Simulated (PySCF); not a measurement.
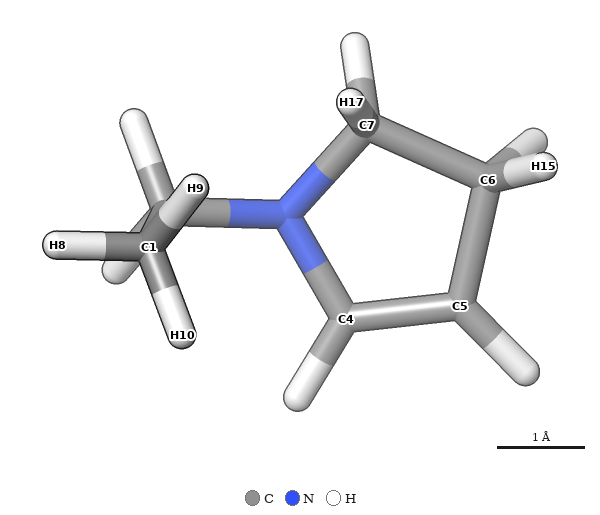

The structure (stick view, seen at a tilt; atoms are numbered from 1 in the order of the input). Bond lengths as drawn: C–C 1.33 to 1.54 Å, C–H 1.07 to 1.10 Å and C–N 1.38 to 1.46 Å.

# Spin–spin coupling calculation, with input and output: C6H11N

- system: C6H11N, SMILES CCN1C=CCC1
- method: LC-wPBE/cc-pVDZ indirect spin-spin coupling, non-relativistic, gas phase (PySCF 2.14.0)

The geometry comes from this level: GFN2-xTB. It belongs to a series of runs on one base structure; here: LC-wPBE/cc-pVDZ; guess vsap. Figures and captions count atoms from 1; the log counts them from 0 in places.

**The program's output**
```
final grid: 137336 points
cycle   1  E = -285.8239547226  dE =  1.872e+00  |g| = 3.411e+00  |ddm| = 2.646e+01
cycle   2  E = -276.5561853458  dE =  9.268e+00  |g| = 6.863e+00  |ddm| = 2.810e+01
cycle   3  E = -289.4228914225  dE = -1.287e+01  |g| = 1.212e+00  |ddm| = 1.087e+01
cycle   4  E = -289.7345950766  dE = -3.117e-01  |g| = 5.165e-01  |ddm| = 2.430e+00
cycle   5  E = -289.8025594820  dE = -6.796e-02  |g| = 1.305e-01  |ddm| = 7.035e-01
cycle   6  E = -289.8077049181  dE = -5.145e-03  |g| = 4.719e-02  |ddm| = 2.686e-01
cycle   7  E = -289.8083560045  dE = -6.511e-04  |g| = 1.616e-02  |ddm| = 9.208e-02
cycle   8  E = -289.8084475740  dE = -9.157e-05  |g| = 6.471e-03  |ddm| = 3.464e-02
cycle   9  E = -289.8084688530  dE = -2.128e-05  |g| = 2.209e-03  |ddm| = 2.094e-02
cycle  10  E = -289.8084710991  dE = -2.246e-06  |g| = 4.688e-04  |ddm| = 7.114e-03
cycle  11  E = -289.8084712611  dE = -1.619e-07  |g| = 1.240e-04  |ddm| = 1.845e-03
cycle  12  E = -289.8084712747  dE = -1.365e-08  |g| = 2.612e-05  |ddm| = 5.623e-04
cycle  13  E = -289.8084712751  dE = -3.846e-10  |g| = 1.049e-05  |ddm| = 1.097e-04
converged SCF energy = -289.8084712751

Indirect spin-spin couplings (Hz)
  i      j    bonds     total        FC       PSO       DSO        SD
  0 C    1 C    1     47.564    47.551    -0.190     0.203         -
  0 C    2 N    2      0.164     0.136     0.050    -0.011    -0.012
  0 C    3 C    3      0.424     0.415    -0.005     0.014         -
  0 C    4 C    4      0.319     0.320     0.036    -0.036         -
  0 C    6 C    3      0.774     0.767     0.006     0.002         -
  0 C    7 H    1    124.667   123.119     0.886     0.661         -
  0 C    8 H    1    123.875   122.326     0.830     0.720         -
  0 C    9 H    1    125.733   124.214     0.798     0.721         -
  0 C   10 H    2     -1.074    -1.016     0.096    -0.154         -
  0 C   11 H    2     -1.202    -1.174     0.134    -0.162         -
  0 C   12 H    4      0.246     0.216     0.016     0.015         -
  0 C   13 H    5     -0.314    -0.250     0.151    -0.215         -
  0 C   16 H    4      0.333     0.216    -0.132     0.249         -
  0 C   17 H    4      0.189     0.237     0.183    -0.230         -
  1 C    2 N    1    -17.641   -16.984     0.015    -0.123    -0.550
  1 C    3 C    2      0.884     1.099    -0.207    -0.008         -
  1 C    4 C    3      3.692     3.711     0.069    -0.088         -
  1 C    5 C    3      2.433     2.491     0.019    -0.076         -
  1 C    6 C    2      0.244     0.379    -0.132    -0.003         -
  1 C    7 H    2     -0.963    -1.014     0.170    -0.119         -
  1 C    8 H    2     -3.264    -3.258     0.091    -0.098         -
  1 C    9 H    2     -3.292    -3.284     0.079    -0.087         -
  1 C   10 H    1    137.631   136.395     0.240     0.996         -
  1 C   11 H    1    137.174   135.944     0.233     0.997         -
  1 C   12 H    3      1.986     1.970    -0.038     0.054         -
  1 C   13 H    4     -0.324    -0.194     0.245    -0.375         -
  1 C   14 H    4     -0.196    -0.102     0.206    -0.300         -
  1 C   15 H    4      0.751     0.861     0.226    -0.336         -
  1 C   16 H    3      2.890     2.846    -0.074     0.117         -
  1 C   17 H    3     -0.183    -0.149     0.071    -0.104         -
  2 N    3 C    1    -18.423   -20.674     1.811    -0.130     0.570
  2 N    4 C    2     -7.917    -6.309    -0.289    -0.005    -1.314
  2 N    5 C    2     -1.017    -1.156     0.125    -0.018     0.032
  2 N    6 C    1    -15.541   -14.750    -0.068    -0.126    -0.597
  2 N    7 H    3     -2.860    -2.961    -0.043     0.151    -0.006
  2 N    8 H    3     -0.541    -0.561     0.020    -0.028     0.029
  2 N    9 H    3     -0.614    -0.597     0.002    -0.036     0.017
  2 N   10 H    2     -0.302    -0.193    -0.081    -0.025    -0.004
  2 N   11 H    2     -0.173    -0.034    -0.100    -0.027    -0.012
  2 N   12 H    2     -4.450    -4.699     0.157     0.070     0.021
  2 N   13 H    3     -2.055    -1.934    -0.224     0.207    -0.104
  2 N   14 H    3     -1.484    -1.579    -0.080     0.141     0.034
  2 N   15 H    3     -2.377    -2.442    -0.039     0.073     0.032
  2 N   16 H    2      0.845     0.971    -0.137    -0.008     0.019
  2 N   17 H    2     -2.256    -2.181    -0.064    -0.021     0.009
  3 C    4 C    1     98.950   106.968    -8.266     0.248         -
  3 C    5 C    2      0.716     0.880    -0.175     0.011         -
  3 C    6 C    2      0.502     0.726    -0.237     0.013         -
  3 C    9 H    4      0.262     0.112    -0.188     0.338         -
  3 C   10 H    3      0.815     0.918    -0.183     0.079         -
  3 C   11 H    3      5.728     5.956     0.264    -0.492         -
  3 C   12 H    1    153.462   152.792    -0.439     1.109         -
  3 C   13 H    2      2.420     4.014    -1.144    -0.450         -
  3 C   14 H    3      6.590     6.867     0.122    -0.400         -
  3 C   15 H    3      6.756     7.031     0.040    -0.316         -
  3 C   16 H    3     -1.046    -0.837     0.067    -0.277         -
  3 C   17 H    3      2.580     2.887     0.151    -0.458         -
  4 C    5 C    1     58.154    58.589    -0.672     0.237         -
  4 C    6 C    2      0.742     0.928    -0.216     0.031         -
  4 C   10 H    4      0.399     0.498     0.224    -0.323         -
  4 C   12 H    2      1.523     2.977    -0.971    -0.483         -
  4 C   13 H    1    157.088   156.067     0.087     0.934         -
  4 C   14 H    2     -7.328    -7.284     0.070    -0.114         -
  4 C   15 H    2     -9.010    -9.053     0.129    -0.086         -
  4 C   16 H    3      1.741     1.909     0.074    -0.242         -
  4 C   17 H    3      3.524     3.774     0.150    -0.400         -
  5 C    6 C    1     52.907    52.801    -0.138     0.244         -
  5 C   11 H    4     -0.241    -0.172     0.206    -0.275         -
  5 C   12 H    3      6.510     6.711     0.332    -0.534         -
  5 C   13 H    2      3.405     3.540     0.176    -0.311         -
  5 C   14 H    1    139.726   138.252     0.580     0.895         -
  5 C   15 H    1    139.474   137.965     0.602     0.906         -
  5 C   16 H    2     -3.000    -3.001     0.063    -0.061         -
  5 C   17 H    2     -1.981    -1.968     0.100    -0.113         -
  6 C   10 H    3      5.538     5.707     0.298    -0.466         -
  6 C   11 H    3      1.614     1.514    -0.020     0.120         -
  6 C   12 H    3      5.223     5.423     0.359    -0.558         -
  6 C   13 H    3      3.905     4.076     0.314    -0.485         -
  6 C   14 H    2     -2.243    -2.234     0.077    -0.086         -
  6 C   15 H    2     -1.507    -1.453     0.016    -0.070         -
  6 C   16 H    1    134.601   133.358     0.172     1.071         -
  6 C   17 H    1    143.162   141.997     0.150     1.014         -
  7 H    8 H    2    -12.663   -12.146     2.052    -2.569         -
  7 H    9 H    2    -12.470   -11.932     2.063    -2.602         -
  7 H   10 H    3      1.507     1.536     0.300    -0.329         -
  7 H   11 H    3      1.194     1.258     0.368    -0.432         -
  7 H   12 H    5     -0.260    -0.063     0.536    -0.733         -
  7 H   13 H    6     -0.248     0.080     0.736    -1.064         -
  7 H   14 H    6     -0.347    -0.091     0.632    -0.888         -
  7 H   15 H    6     -0.424    -0.097     0.817    -1.145         -
  7 H   16 H    5     -0.301    -0.102     0.481    -0.680         -
  7 H   17 H    5     -0.429    -0.111     0.781    -1.098         -
  8 H    9 H    2    -12.231   -11.775     1.909    -2.365         -
  8 H   10 H    3      9.153    10.057     1.842    -2.746         -
  8 H   11 H    3      2.393     2.452     0.274    -0.333         -
  8 H   12 H    5     -0.320    -0.038     0.675    -0.956         -
  8 H   13 H    6     -0.227     0.048     0.535    -0.811         -
  8 H   15 H    6     -0.333    -0.078     0.643    -0.898         -
  8 H   16 H    5      0.398    -0.405    -2.095     2.899         -
  8 H   17 H    5     -0.163    -0.046     0.285    -0.402         -
  9 H   10 H    3      2.310     2.371     0.314    -0.375         -
  9 H   11 H    3      8.766     9.667     1.846    -2.747         -
  9 H   12 H    5      0.351    -0.087    -0.928     1.366         -
  9 H   14 H    6     -0.180    -0.077     0.186    -0.288         -
  9 H   15 H    6     -0.409    -0.094     0.739    -1.054         -
  9 H   17 H    5     -0.379     0.028     0.987    -1.394         -
 10 H   11 H    2    -13.417   -12.966     1.512    -1.963         -
 10 H   12 H    4      0.295    -0.153    -0.939     1.387         -
 10 H   13 H    5     -0.791    -0.409     0.780    -1.162         -
 10 H   14 H    5      0.294     0.727     1.000    -1.433         -
 10 H   15 H    5     -0.204     0.155     0.836    -1.196         -
 10 H   16 H    4     -1.276    -0.707     1.225    -1.794         -
 10 H   17 H    4     -0.512    -0.090     0.935    -1.357         -
 11 H   12 H    4     -0.800    -0.265     1.184    -1.718         -
 11 H   14 H    5     -0.388    -0.074     0.795    -1.109         -
 11 H   15 H    5     -0.284    -0.016     0.677    -0.944         -
 11 H   16 H    4      0.321     0.175    -0.356     0.502         -
 11 H   17 H    4      0.188    -0.108    -0.698     0.993         -
 12 H   13 H    3      3.395     3.929     0.474    -1.008         -
 12 H   14 H    4     -3.174    -2.494     1.263    -1.943         -
 12 H   15 H    4     -3.773    -3.108     1.186    -1.850         -
 12 H   16 H    4     -0.337     0.289     1.222    -1.847         -
 12 H   17 H    4     -0.647     0.051     1.409    -2.106         -
 13 H   14 H    3      2.685     2.895     0.628    -0.838         -
 13 H   15 H    3      2.976     3.236     0.720    -0.979         -
 13 H   16 H    4     -1.191    -0.607     1.131    -1.716         -
 13 H   17 H    4     -1.066    -0.416     1.299    -1.949         -
 14 H   15 H    2    -15.002   -14.603     1.773    -2.172         -
 14 H   16 H    3      9.469     9.214    -0.315     0.569         -
 14 H   17 H    3      2.407     2.957     1.140    -1.690         -
 15 H   16 H    3      7.874     8.603     1.449    -2.178         -
 15 H   17 H    3      9.198     8.982    -0.240     0.456         -
 16 H   17 H    2     -9.764    -9.393     1.454    -1.824         -
```

This output came from the following input.

**Input**
```
{"job": {"kind": "j", "xc": "LC-wPBE", "basis": "cc-pVDZ", "scf": {"guess": "vsap"}}, "charge": 0, "multiplicity": 1}
C      2.175883     0.173272     0.546991
C      1.450664    -0.240352    -0.738863
N      0.018562    -0.107331    -0.687216
C     -0.581577     1.133664    -0.576042
C     -1.779314     1.085668     0.000325
C     -2.091132    -0.334549     0.391599
C     -0.764029    -1.057634     0.095649
H      3.250468     0.075719     0.415811
H      1.872828    -0.453689     1.381963
H      1.943196     1.207162     0.792011
H      1.810195     0.379020    -1.566762
H      1.680142    -1.284286    -0.973636
H     -0.078401     1.990913    -0.987813
H     -2.471324     1.894002     0.129574
H     -2.388477    -0.425438     1.438359
H     -2.905433    -0.733955    -0.219598
H     -0.245042    -1.319628     1.027099
H     -0.905968    -1.976240    -0.481106
```

The first line tells a small driver script what to run in PySCF; the rest is the geometry in Å.

Run as:
```bash
OMP_NUM_THREADS=1 python <driver script> task.json out
```

**Key numbers**

- outcome: converged
- total energy: −289.808471 hartree
- HOMO: −7.47 eV
- LUMO: 3.70 eV
- dipole moment: 1.01 D
- hardware: 1 CPU thread, shared host
- wall time: 80 s
- peak memory: 0.73 GiB

**Remarks**

Settings chosen away from the usual ones: LC-wPBE/cc-pVDZ; guess vsap.

Hardware used: one thread of Intel Xeon at 2.7 GHz. The machine was shared with other jobs.
